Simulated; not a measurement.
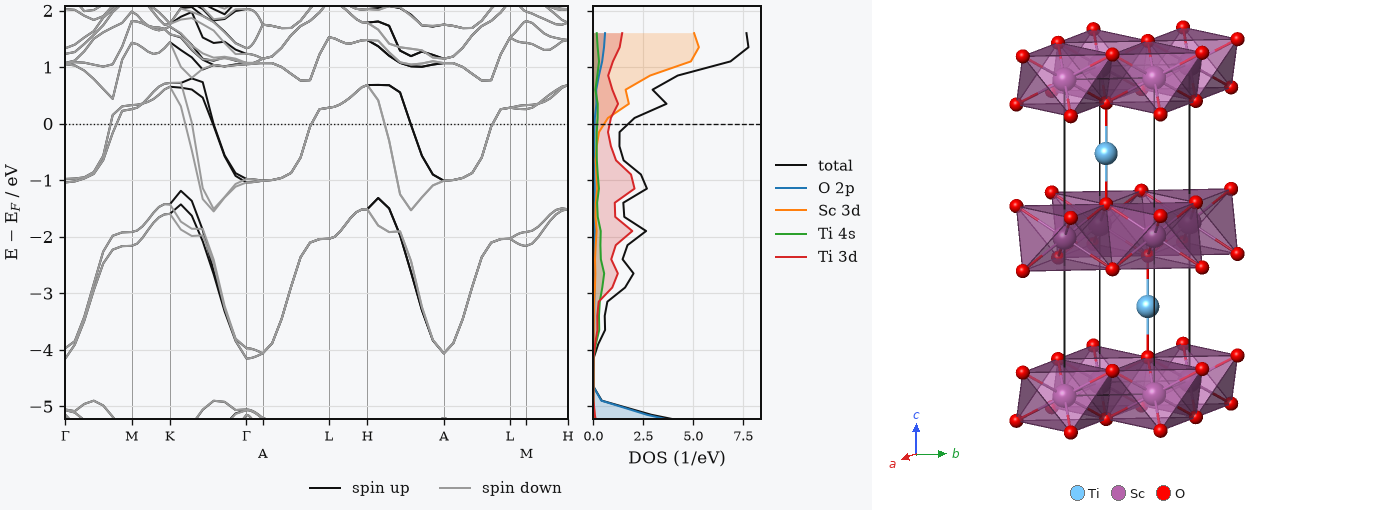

Band structure and density of states, beside the structure. Energies are counted from the Fermi level. The path runs straight from each named point to the next. The partial curves are projected on Löwdin-orthogonalised atomic shells.

The material is ScTiO$_{2}$, space group P6_3/mmc, 8 atoms in the cell, a structure borrowed from another compound.

Method: DFT with r2SCAN, PAW plane waves, Ueff = 2.45 eV on Ti d, spin-polarised, 8×8×2 k mesh, 500 eV cutoff, Fermi-Dirac smearing of 0.013 eV.

Metal, semiconductor or insulator?

Answer. A metal: 2 spin-up and 2 spin-down bands cross the Fermi level along this path.

Where is the tallest peak in the window, and which states make it?

Answer. The tallest peak in the window is at 1.3 eV; by projected weight it is Sc 3d (70 %) and Ti 3d (20 %).

What carries the states at the Fermi level?

Answer. By projected weight, the states within 0.3 eV of the Fermi level are Ti 3d (50 %), Sc 3d (30 %) and Ti 4s (10 %).

The structure was built from a prototype or by substitution, so it need not be a known phase. The atoms aren't at rest in this cell (largest force 2.8 eV/Å), so the relaxed material can differ. Some starting moments didn't survive the run. The cell is at 13 GPa in this functional.

The run behind this (8 atoms in its input) took 3.5 min of wall time on one thread of Intel Xeon 6975P-C (Granite Rapids), with a peak memory of 1.4 GiB. Launch command: `dft run input.yaml --threads 1 --pin off --max-ram 2560MiB --backend cpu --events-out ev --progress --plain --runs-dir out`. The host was shared, and the program was a development build.
